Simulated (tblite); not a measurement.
Run report: C₂H₄FGeN₃, relaxed scan

- system: C₂H₄FGeN₃, SMILES Fc1c[n]([GeH3])nn1
- method: GFN2-xTB relaxed scan under a harmonic restraint, gas phase (tblite 0.8.0)

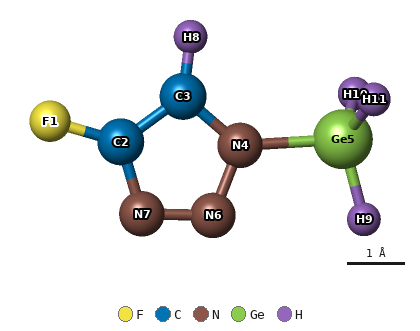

**Figure 1.** The structure as given in the input (ball-and-stick view, seen at a tilt; atoms are numbered from 1 in the order of the input). Sticks mark near contacts. Bond lengths as drawn: C–C 1.38 Å, C–F 1.33 Å, C–H 1.07 Å, C–N 1.34 to 1.35 Å, Ge–H 1.48 to 1.49 Å, Ge–N 1.85 Å and N–N 1.28 to 1.34 Å.

Key numbers:

| quantity | value |
| --- | --- |
| outcome | converged |
| hardware | 1 CPU thread, shared host |
| wall time | 0.58 s |
| peak memory | 0.17 GiB |

Input file:
```
{"job": {"xc": "GFN2-xTB", "basis": "xTB", "coordinate": [["d", [4, 3], 1], ["d", [4, 5], -1]], "kind": "drive"}, "charge": 0, "multiplicity": 1}
F     -4.947501    -1.367308     0.815159
C     -3.635586    -1.311980     0.636197
C     -2.950805    -0.986999    -0.516111
N     -1.654404    -1.083372    -0.153943
Ge    -0.014574    -0.845249    -0.978873
N     -1.581708    -1.442774     1.132030
N     -2.758300    -1.581182     1.610568
H     -3.269462    -0.713185    -1.500097
H      0.923241    -1.157134     0.121505
H      0.020753    -1.794344    -2.133333
H      0.016471     0.570005    -1.459077
```

The first line tells a small driver script what to run in tblite; the rest is the geometry in Å.

Launched with:
```bash
OMP_NUM_THREADS=1 python <driver script> task.json out
```

What the program printed:
```
point  coordinate     E/eV
  0     -0.702     -591.10917
  1     -0.557     -590.99531
  2     -0.392     -590.81426
  3     -0.184     -590.65434
  4      0.037     -590.71307
```

Hardware used: one thread of Arm Neoverse V1. The machine was shared with other jobs.
